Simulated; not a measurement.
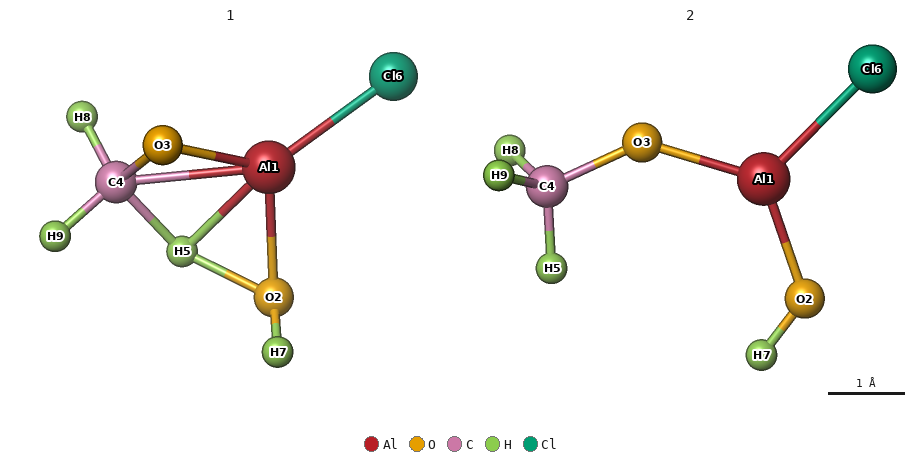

Two geometries of CH$_{4}$AlClO$_{2}$ (started from a transition state, displaced along its imaginary mode), drawn at one scale. One is the start of a relaxation, the other its converged end. Style: ball-and-stick. Shown at a tilt.

All numbers below come from RKS PBE0-D4/def2-TZVP. (force threshold 0.005 eV/Å; at most 200 steps)

Q: Which one is relaxed?

A: Structure 2 is the relaxed one. Over 23 accepted moves (28 points after the start) the energy falls by 2.396 eV. Largest force component: 2.6 eV/Å at the start, 0.0037 eV/Å at the end. The line search rejected the trial steps at points 6, 11, 13, 16, 26 of the run. The largest move after the best rigid fit is that of H5, 1.24 Å. By element the largest moves are H 1.24 Å, O 1.06 Å, Cl 0.80 Å, Al 0.49 Å, C 0.39 Å. Among the contacts that change: O2–H5 1.369 → 3.365 Å, Al1–H5 1.764 → 3.066 Å, Al1–C4 2.044 → 2.866 Å, C4–H5 1.337 → 1.097 Å. Bonds break, among them: Al1–H5 (1.76 → 3.07 Å). Among the angles between lasting bonds that change: Al1–O3–C4 79.7° → 138.1°, H5–C4–H8 129.4° → 107.9°, O2–Al1–O3 110.8° → 124.9°. Groups turn about Al1–O2 by about 65°, Al1–O3 by about 55°, O3–C4 by about 20°. The run took 3.2 min on 4 threads of Intel Xeon @ 2.50GHz, with other jobs on the host.
